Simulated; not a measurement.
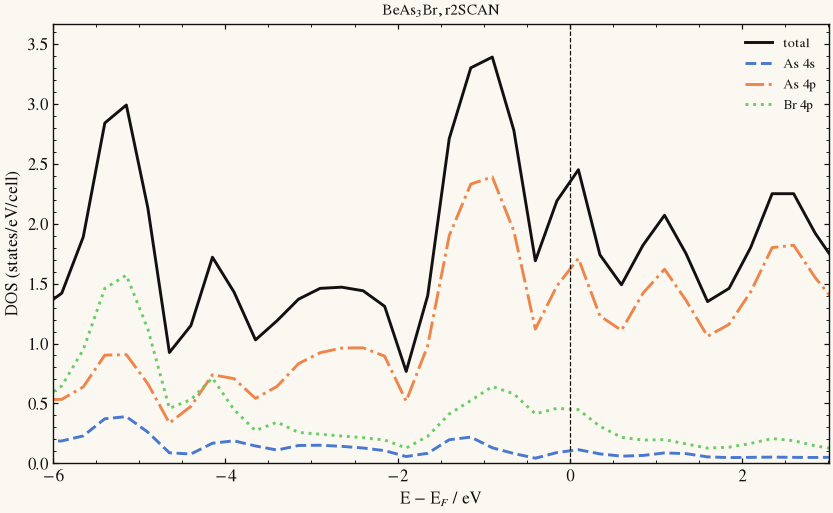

Density of states of BeAs₃Br, space group P1 (No. 1), 5 atoms in the cell, a structure borrowed from another compound. Method: DFT with r2SCAN, PAW plane waves, no spin polarisation, 5×5×4 k mesh, 500 eV cutoff. Energies are counted from the Fermi level. The partial curves are projected on Löwdin-orthogonalised atomic shells.

It is a metal. The density of states at the Fermi level is about 2.3 per eV and cell (mean within 0.25 eV), or 0.46 per atom. By projected weight, the states within 0.3 eV of the Fermi level are As 4p (75 %) and Br 4p (20 %).

The structure was built from a prototype or by substitution, so it need not be a known phase. The atoms aren't at rest in this cell (largest force 1.7 eV/Å), so the relaxed material can differ. The cell is at 54 GPa in this functional.

The run behind this (5 atoms in its input) took 24 s (wall time) on one thread (processor not recorded). The program was a development build.
